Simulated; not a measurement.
## What a change does: single-point calculation on Ta₄

System: Ta₄, charge +1, multiplicity 2.
Method of run A: UKS PBE-D4/def2-TZVP.

The geometry comes from this level: r2SCAN-D4/def2-SVP. Text and figures count atoms from 1; the logs count them from 0 in places.

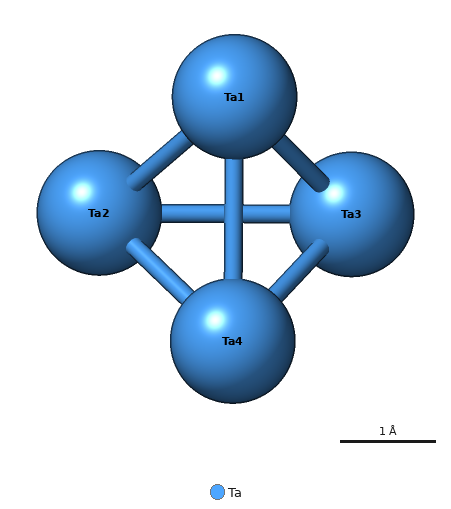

The input geometry (ball-and-stick view, seen at a tilt; atoms are numbered from 1 in the order of the input). Sticks mark near contacts. Bond lengths as drawn: Ta–Ta 2.54 to 2.66 Å.

The input, run A:
```yaml
crystal:
  periodic: [false, false, false]
  atoms:
    - {symbol: Ta, position_ang: [-1.258934, -0.588356, 0.691531]}
    - {symbol: Ta, position_ang: [-0.416682, 0.458778, -1.462759]}
    - {symbol: Ta, position_ang: [0.545498, 1.184933, 0.906708]}
    - {symbol: Ta, position_ang: [1.130118, -1.055355, -0.135489]}
basis:
  gaussian: {orbitals: def2-TZVP, initial_orbitals: start.molden}
total_charge: 1
magnetization: {spin_polarized: true, initial_magnetization: 1}
hamiltonian: {xc: pbe, dispersion: d4}
scf: {omitted_lower_state_checks: [starts]}
output: {orbitals: {seedname: orbitals}}
```

Command:
```bash
dft run in.yaml --threads 4 --pin off --events-out ev --progress --plain --max-ram 3916MiB
```

Hardware: 4 threads of Arm Neoverse V2, 23 GiB of memory available, shared host.

Output (run A):
```
Functional definition: PBE
  parameter kappa = 0.804
  parameter beta = 0.06672455060314922
  exchange = pbe_x(kappa = kappa, mu = beta*pi^2/3)
  correlation = pbe_c(beta = beta)
these checks for a lower state are left out or cut short: starts
1348 factors; their error is unknown
mean field evaluation 1: about -6199.8385 eV, gradient 5.3e0 eV
mean field evaluation 2: about -6200.0061 eV, gradient 3.4e-1 eV
mean field evaluation 4: about -6200.0259 eV, gradient 6.5e-2 eV
mean field evaluation 8: about -6200.0017 eV, gradient 3.7e-3 eV
mean field evaluation 16: about -6200.0018 eV, gradient 2.4e-5 eV
mean field -6200.00175024 eV, -227.8458618094 hartree, gradient 2.0e-6 eV, S^2 0.760347; 0 other end points of the search recorded, 0 dependent functions left out
reference -6200.00179070 eV, -227.8458632960 hartree; 26, 25 occupied and 134, 135 virtual orbitals, 1348 factors
Total energy: -6200.18064380 eV, -227.8524360264 hartree
Checks for a lower state left out: starts
```

Run B used a changed input.

The two runs side by side:

| quantity | run A | run B |
| --- | --- | --- |
| outcome | converged | converged |
| total energy (hartree) | −227.852436 | −227.814006 |
| HOMO (eV) | −8.18 | −8.27 |
| LUMO (eV) | −7.93 | −8.04 |
| ⟨S²⟩ | 0.760 | 0.759 |
| basis functions | 160 | 128 |
| wall time (shared host) | 16 s | 9 s |

What was changed in the input?

The change (lines with − go, lines with + come):
```diff
-  gaussian: {orbitals: def2-TZVP, initial_orbitals: start.molden}
+  gaussian: {orbitals: def2-SVP, initial_orbitals: start.molden}
```

The total energy of run B is 24.1 kcal/mol higher, which measures the change of settings and not a stability. The HOMO goes from −8.18 to −8.27 eV. The LUMO goes from −7.93 to −8.04 eV. The basis functions go from 160 to 128. On the same kind of shared host run B took about 0.58 times as long.

Output (run B):
```
Functional definition: PBE
  parameter kappa = 0.804
  parameter beta = 0.06672455060314922
  exchange = pbe_x(kappa = kappa, mu = beta*pi^2/3)
  correlation = pbe_c(beta = beta)
these checks for a lower state are left out or cut short: starts
1216 factors; their error is unknown
mean field evaluation 1: about -6198.4443 eV, gradient 2.9e1 eV
mean field evaluation 2: about -6198.9652 eV, gradient 1.2e0 eV
mean field evaluation 4: about -6199.0335 eV, gradient 3.5e-1 eV
mean field evaluation 8: about -6198.9560 eV, gradient 4.3e-3 eV
mean field evaluation 16: about -6198.9560 eV, gradient 2.4e-5 eV
mean field -6198.95600938 eV, -227.8074315414 hartree, gradient 1.3e-6 eV, S^2 0.758659; 0 other end points of the search recorded, 0 dependent functions left out
reference -6198.95605160 eV, -227.8074330930 hartree; 26, 25 occupied and 102, 103 virtual orbitals, 1216 factors
Total energy: -6199.13490471 eV, -227.8140058234 hartree
Checks for a lower state left out: starts
```
